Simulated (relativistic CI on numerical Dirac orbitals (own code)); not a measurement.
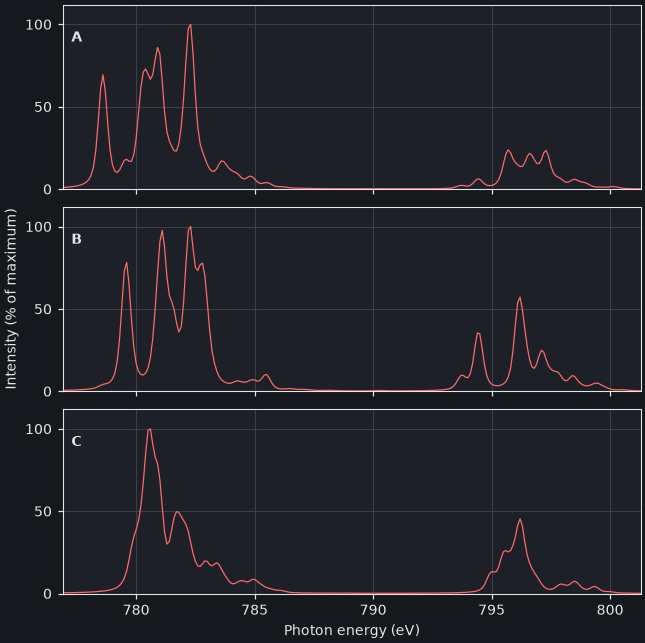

L₂,₃ X-ray absorption of Co²⁺, [Ar] 3d⁷, in 3 environments. Multiplet model: relativistic Dirac–Coulomb–Breit theory, one configuration a step, Slater integrals scaled by 0.8, 300 K, Voigt broadening (Lorentzian 0.24 eV, Gaussian 0.3 eV full widths), computed with a radial Dirac CI code.

(1) a field of Td symmetry with 10Dq = −9,150 cm⁻¹
(2) a field of Oh symmetry with 10Dq = 14,800 cm⁻¹
(3) a field of Oh symmetry with 10Dq = 20,400 cm⁻¹

Q: Which panel belongs to which field?

A: A is (2), ground-state S = 1.50, maxima at 778.6 eV (69), 779.6 eV (18), 780.4 eV (73), 780.9 eV (86), 782.3 eV (100), 783.6 eV (17), 784.8 eV (8), 795.7 eV (24), 796.6 eV (22) and 797.3 eV (23); B is (3), ground-state S = 0.59, maxima at 779.6 eV (78), 781.1 eV (98), 782.3 eV (100), 782.8 eV (78), 784.9 eV (7), 785.5 eV (10), 793.8 eV (10), 794.4 eV (35), 796.2 eV (57), 797.1 eV (25) and 798.4 eV (10); C is (1), ground-state S = 1.50, maxima at 780.6 eV (100), 781.7 eV (50), 782.9 eV (20), 783.4 eV (19), 784.5 eV (8), 784.9 eV (9), 795.6 eV (26), 796.2 eV (45) and 798.5 eV (7) (heights in % of each maximum).

Known limits: free-ion energies, so absolute edge positions are off by a few eV from solids.
